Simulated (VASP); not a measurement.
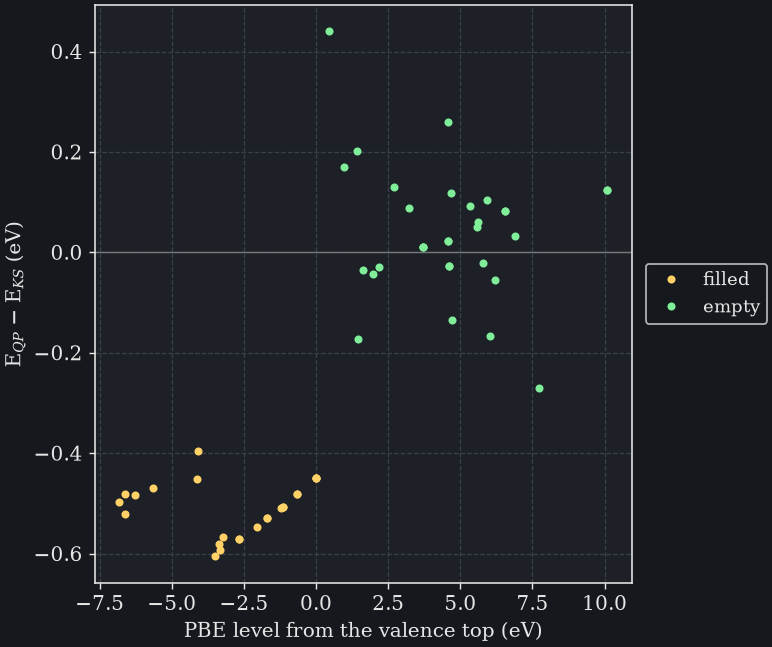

Quasiparticle corrections against the Kohn-Sham levels, at the k points for which they were computed.

The VASP input:

INCAR:
```
ENCUT = 400.000000
ENCUTGW = 120.000000
SIGMA = 0.010000
EDIFF = 1.00e-07
ALGO = EVGW0
GGA = PE
PREC = Accurate
PRECFOCK = Fast
ISMEAR = 0
ISTART = 1
NBANDS = 144
NELM = 120
NOMEGA = 64
NBANDSGW = 17
LASPH = .TRUE.
LCHARG = .FALSE.
LWAVE = .FALSE.
LREAL = .FALSE.
NELMGW = 3
ENCUTGWSOFT = 120
```

KPOINTS:
```
KPOINTS created by Atomic Simulation Environment
0
Gamma
4 4 4
0 0 0
```

POSCAR:
```
Ga As
 1.0000000000000000
    -0.0000000000000000    2.8330850953310862    2.8330850953310862
     2.8330850953310862    0.0000000000000000    2.8330850953310862
     2.8330850953310862    2.8330850953310862    0.0000000000000000
 Ga  As
   1   1
Cartesian
  0.0000000000000000  0.0000000000000000 -0.0000000000000000
  1.4165425476655431  1.4165425476655431  1.4165425476655431
```

Run as:
```bash
mpirun -np 1 vasp_std
```

System: GaAs, space group F-43m, 2 atoms in the cell, zincblende type.

Computed with VASP: G0W0 (first step of an eigenvalue-self-consistent GW0 run) on PBE, plane waves, PAW, 4×4×4 k mesh, 400 eV cutoff.

Question: What are the Kohn-Sham and quasiparticle gaps on the mesh?

Answer: The gap on the mesh goes from 0.45 eV in PBE to 1.34 eV, an opening of 0.89 eV.

Question: How is the correction shared between the two band edges?

Answer: The valence top moves by −0.45 eV and the conduction bottom by +0.44 eV.

Question: Would a rigid shift of the empty bands (a scissor) do within 3 eV of the edges?

Answer: A rigid shift fails: within 3 eV of the edges the corrections spread by 0.1 eV among the filled and 0.6 eV among the empty levels.

These values hold for 135 empty bands and a screening cutoff of 120 eV on this mesh, not for the basis limit.

Time and hardware: the VASP run behind this (2 atoms in its input) took 7.6 min of wall time on one MPI rank of Intel Xeon Platinum 8488C. The host was shared with other jobs.
